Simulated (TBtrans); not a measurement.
# Transmission: Sn chain with one H atom in line

The transmission of a Sn chain with one H atom in line, at zero bias (PBE in SIESTA and TBtrans, SZP basis). The grey steps count the channels that the perfect lead has open at each energy, the most that could pass. The atoms stand where they were built, without relaxation. Spin–orbit coupling is left out. Both spins are treated alike.

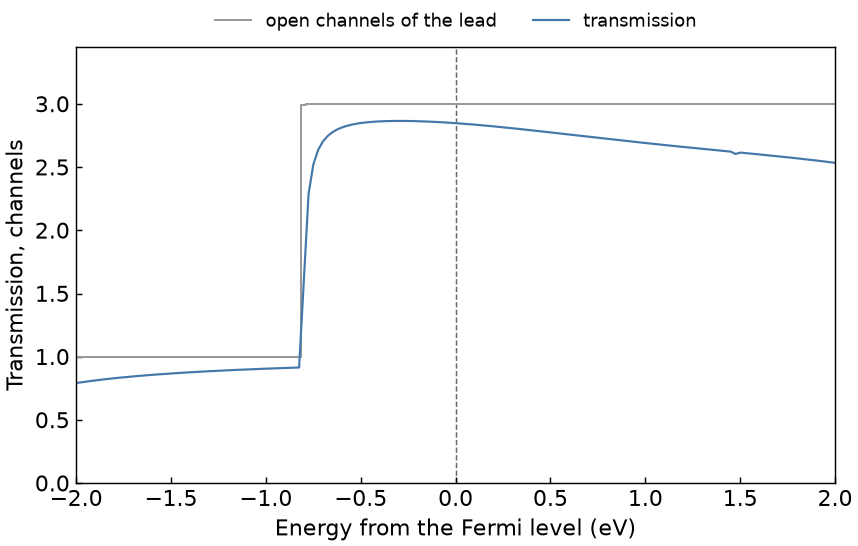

At the Fermi level the lead offers three channels for each spin, of which 2.85 get through. That makes a conductance of 2.85 G₀ (G₀ = 2e²/h). From −0.5 to 0.0 eV over 95 % of what the lead offers passes. The leads are straight, evenly spaced chains, which a free chain of such atoms needn't be.

Unless a measurement is named, the values are calculated.

Cost of the run (TBtrans, transmission, PBE, Sn10H, 11 atoms, k-mesh 1×1×2, basis SZP, transverse mesh 1×1): 1.5 s of wall time on 2 MPI ranks of Arm Neoverse V2, shared host. The earlier runs whose files it reads are not counted.
